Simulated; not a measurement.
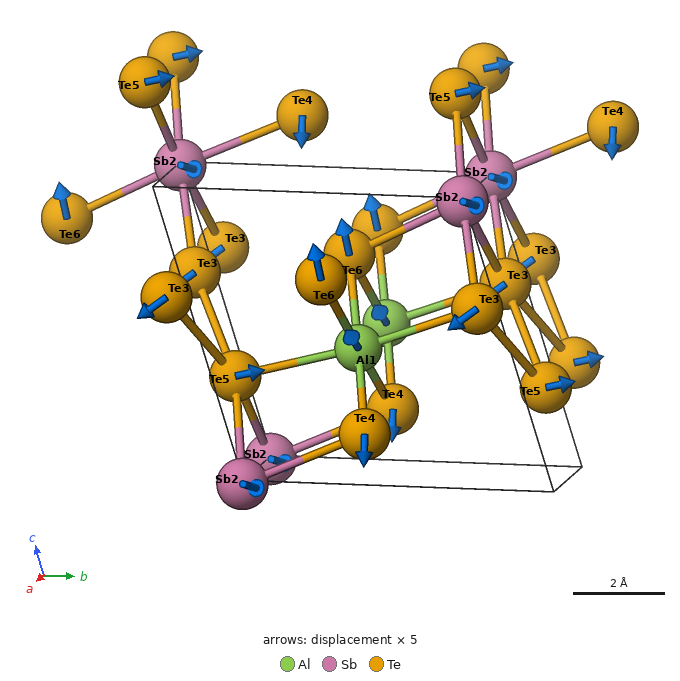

A relaxation of solid AlSbTe$_{4}$ (built on the CaPbI4-12 type type). The starting structure is drawn; blue arrows show the displacements (the part carried along by the change of the cell is left out), magnified 5 times.

The picture is a ball-and-stick view of the cell of the calculation, reduced to other axes, seen from a free direction. Lengths and directions refer to the drawn axes.

Case: shaken.

Computed with DFT, PBEsol, plane waves, PAW.

The input:
```yaml
crystal:
  lattice:
    - [6.62681167, -1.9859141127, -0.5056922778]
    - [6.6505338398, 2.0690867189, -0.527302766]
    - [-3.4845846756, -0.0541541595, 6.3822734366]
  atoms:
    - { symbol: Al, position: [0.5424129544, 0.494059503, 0.5334729635] }
    - { symbol: Sb, position: [-0.0442642978, 0.0517687069, 0.0081786841] }
    - { symbol: Te, position: [0.6471362371, 0.6753488541, 0.3502424726] }
    - { symbol: Te, position: [0.1363960436, 0.1405638636, 0.794431627] }
    - { symbol: Te, position: [0.3532497957, 0.3589661787, 0.669782904] }
    - { symbol: Te, position: [0.9067960942, 0.8640095832, 0.2431028409] }
kpoints:
  mp_grid: { grid: [4, 4, 4] }
hamiltonian:
  xc: pbesol
scf:
  occupations: { method: fermi_dirac, width: 0.05 }
relax:
  f_tol: 0.01
  cell: {}
  max_steps: 120
```

Run as
```bash
dft run input.yaml --threads 2 --pin off --max-ram 2211MiB --backend cpu --events-out ev --progress --plain --runs-dir out
```

**Describe the change and its energy.**

Sb2 moves most relative to the cell: 0.21 Å roughly along [−3 0 −1]. Largest moves by element: Sb 0.21 Å, Te 0.19 Å, Al 0.16 Å. Cell: a 4.055 → 4.201 Å (+3.6 %), b 6.936 → 7.626 Å (+9.9 %), c 6.954 → 6.710 Å (−3.5 %), α 106.9° → 109.5°, β 106.7° → 106.1°, γ 106.3° → 108.6°. Volume +5.5 %. Near-neighbour distances that change, for instance: Te3–Te6 3.473 → 3.900 Å, Te4–Te5 3.477 → 3.901 Å, Te4–Te6 3.667 → 3.362 Å, Al1–Te4 2.563 → 2.826 Å. Among the angles between lasting bonds that change: Al1–Te3–Te5 95.8° → 111.2°, Al1–Te6–Sb2 101.8° → 89.3°, Te5–Sb2–Te6 104.0° → 92.2°. The space group (tolerance 0.01 Å) goes from P1 (No. 1) to P-1 (No. 2). Over 17 accepted moves (19 points after the start) the energy falls by 0.367 eV per cell of the calculation. Largest force component: 1.1 eV/Å at the start, 0.0033 eV/Å at the end. Pressure: 4.38 GPa at the start and 0.00 GPa at the end. At 2 points the geometry stayed and the basis and grid were re-selected for the new cell (energy shift of 2.9 meV per cell of the calculation at most each time). The run took 3.4 min on 2 threads of Arm Neoverse V2, on a shared host, peak memory 0.62 GiB.
